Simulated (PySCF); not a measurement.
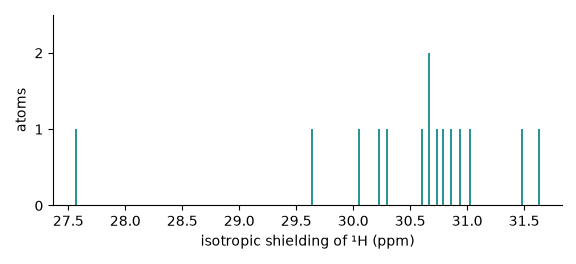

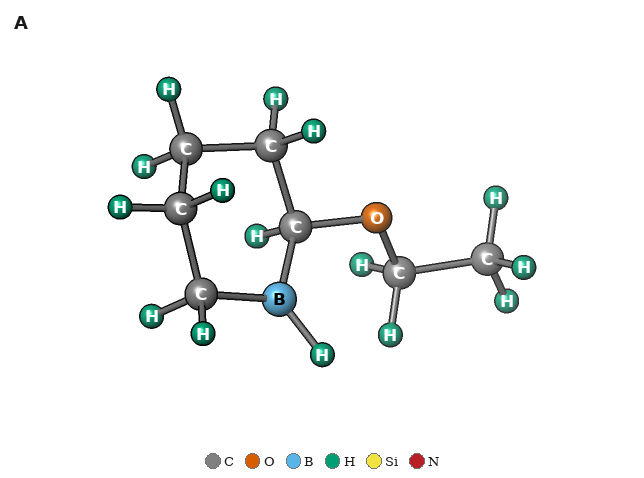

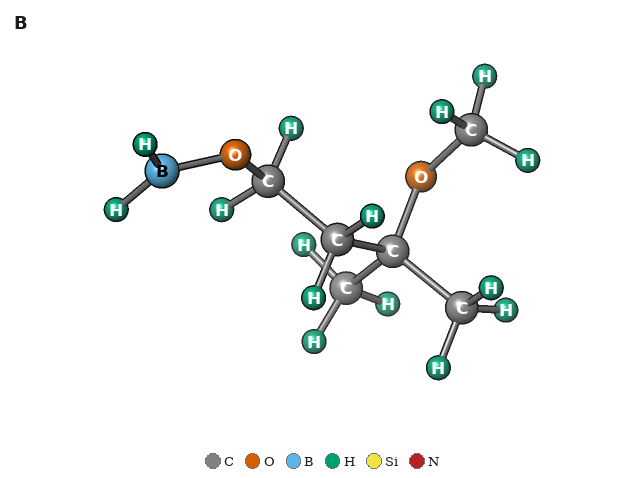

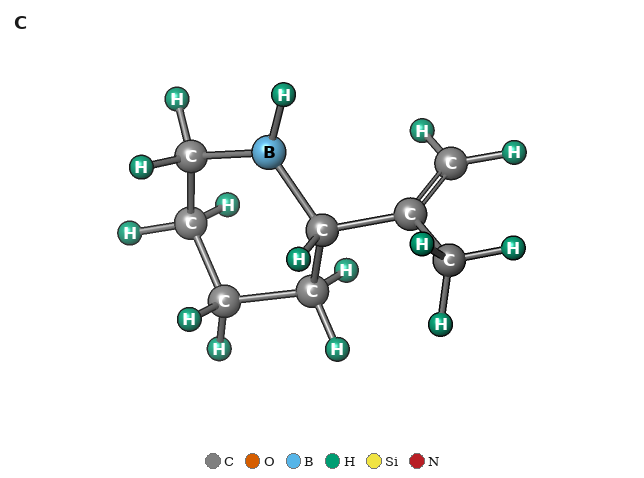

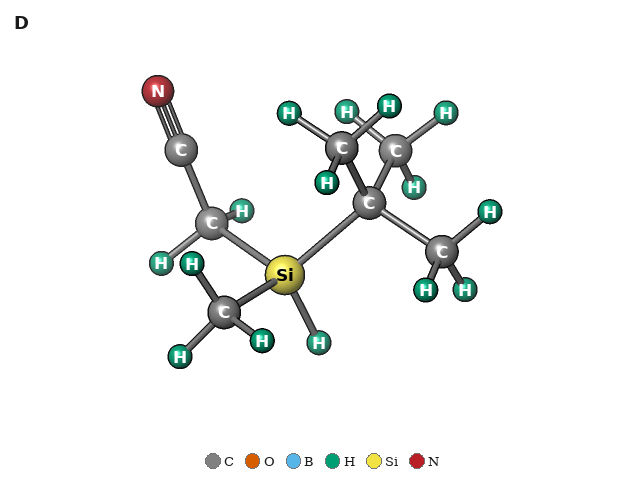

The sticks are computed shieldings of one of the molecules, for one fixed geometry (GFN2-xTB) with near-equal lines merged to their mean. Low shielding means a high chemical shift. Method: GIAO PBE0/pcSseg-1 NMR shielding, non-relativistic, gas phase (PySCF 2.14.0).

> Which molecule gives this pattern?

D, `C[Si@@H](CC#N)C(C)(C)C`. Its 15 H atoms give lines at 27.57, 29.64, 30.05, 30.22, 30.30, 30.60, 30.67 (2 atoms), 30.73, 30.79, 30.86, 30.93, 31.03, 31.48, 31.63 ppm.

The geometry is semi-empirical. Around B, Si such bond lengths and angles can be off by a tenth of an ångström or more and by several degrees, and values that hang on the shape move with them.

Timing: 4 timed runs behind this (PBE0/pcSseg-1 NMR shielding; inputs of 24 atoms) took 95 s to 2 min of wall time each, on one thread of Arm Neoverse N1. The hosts were shared, so the times are rough.
